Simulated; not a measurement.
A series of calculations on SnPH₇

Part 1: Relaxation

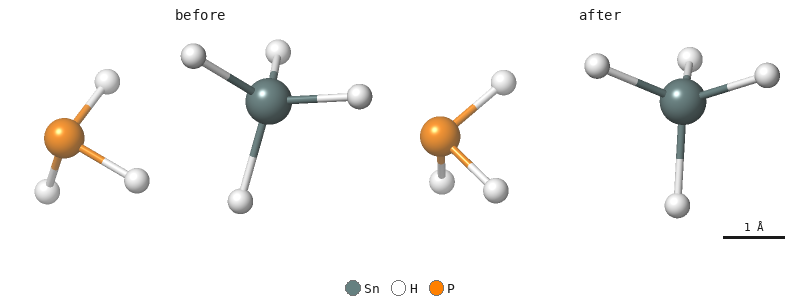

The structure of SnPH7 before (left) and after (right) a relaxation, at one scale.

A ball-and-stick model, seen at a tilt.

The run was meant to prepare an end point of a later path (reaction) calculation, from a guessed geometry; whether the relaxed structure still is that end point isn't judged here.

Computed with RKS PBE0-D4/def2-SVP. (no spin polarisation; force threshold 0.03 eV/Å; at most 50 steps)

Describe what moved and what it gained.

Answer. After 9 accepted moves (10 points after the start) the energy has fallen by 3.95 kcal/mol. The largest force component goes from 0.39 to 0.0068 eV/Å. The line search rejected the trial step at point 6 of the run, counted from 0. The largest move after the best rigid fit is that of an H atom, 0.70 Å. By element the largest moves are H 0.70 Å, P 0.44 Å, Sn 0.24 Å. Some distances before and after: H–Sn 1.730 → 1.711 Å, H–P 1.424 → 1.429 Å. Cost: 42 s on 1 thread of AMD EPYC 7R43 64-Core Processor (Zen 3) (shared host), peak memory 0.17 GiB.

Part 2: Relaxation

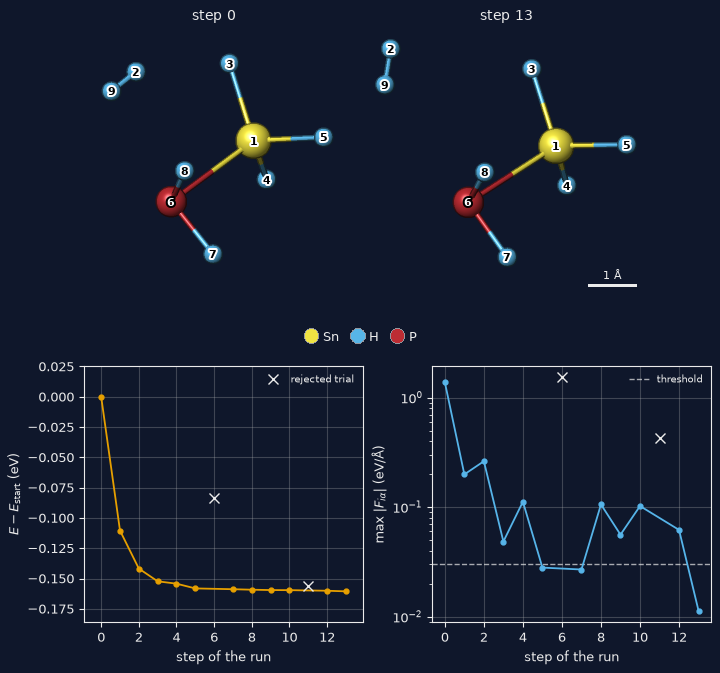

First and last geometry of a relaxation of SnPH₇, with the history of the run. The picture is a ball-and-stick view, seen at a tilt.

The run was meant to prepare an end point of a later path (reaction) calculation, from a guessed geometry; whether the relaxed structure still is that end point isn't judged here.

The calculation used RKS PBE0-D4/def2-SVP. Settings: no spin polarisation; force threshold 0.03 eV/Å; at most 50 steps.

Did the run converge, and what did it change?

Answer. It converged. H2 moves most after the best rigid fit: 0.97 Å. Largest moves by element: H 0.97 Å, Sn 0.25 Å, P 0.11 Å. Some distances before and after: Sn1–P6 2.475 → 2.523 Å, H2–H9 0.720 → 0.762 Å. Bond angles that change, for instance: H3–Sn1–P6 111.6° → 108.4°. Over 11 accepted moves (13 points after the start) the energy falls by 0.161 eV. Largest force component: 1.4 eV/Å at the start, 0.011 eV/Å at the end. The line search rejected the trial steps at points 6, 11 of the run, counted from 0. The forces were under the threshold at step 5 (counted from 0), but the run went on from there. The run took 56 s on 1 thread of AMD EPYC 7R43 64-Core Processor (Zen 3) (shared host), peak memory 0.17 GiB.

Limits of the set-up: the start holds two separate molecules, 2.2 Å apart at their closest, whose relative position is a soft coordinate.

Part 3: Path

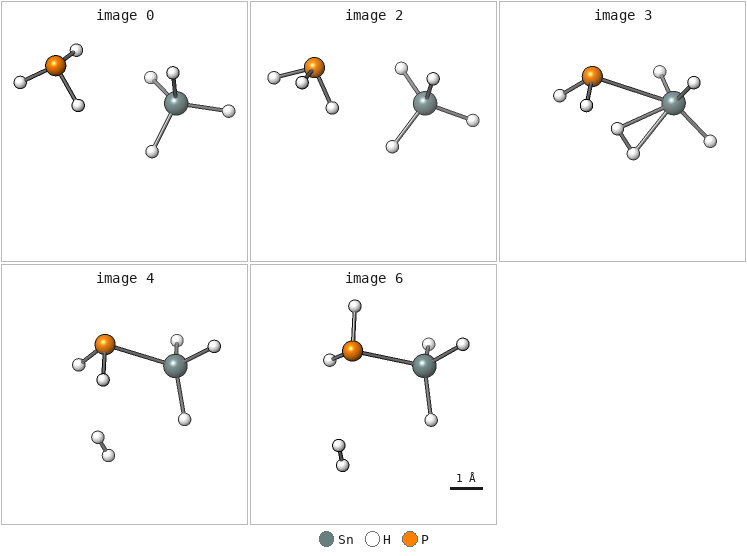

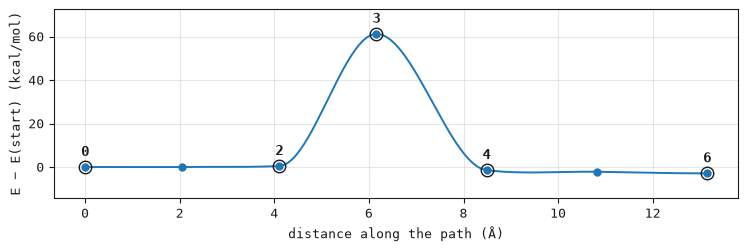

NEB run on SnPH7, made up of SnH4 and PH₃. Images are numbered from 0 (start) to 6 (end). A ball-and-stick model, seen at a tilt.

Theory: RKS PBE0-D4/def2-SVP. Set-up: 5 movable images; climbing image; force threshold 0.05 eV/Å; iteration limit 60; starting path through a guess of the saddle point.

Question: Read off the barrier and say what moves.

Answer: Forward barrier 61.2 kcal/mol, backward barrier 64.2 kcal/mol, with image 3 at the top; the reaction energy is −2.9 kcal/mol. Breaking: H–P (1.43 → 3.02 Å), H–Sn (1.71 → 4.16 Å). Forming: H–H (3.10 → 0.76 Å), P–Sn (4.33 → 2.52 Å). The band converged in 28 iterations. The largest component of the band force went from 5.3 to 0.04 eV/Å. The climbing image converged on the top of the path. Its vibrational analysis gives one imaginary mode (1636i cm⁻¹), as a transition state must have.

Limits of the set-up: the start holds two separate molecules, 3.1 Å apart at their closest, whose relative position is a soft coordinate.

The run took 9 min on 1 thread of AMD EPYC 7R43 64-Core Processor (Zen 3), on a shared host, peak memory 0.18 GiB.
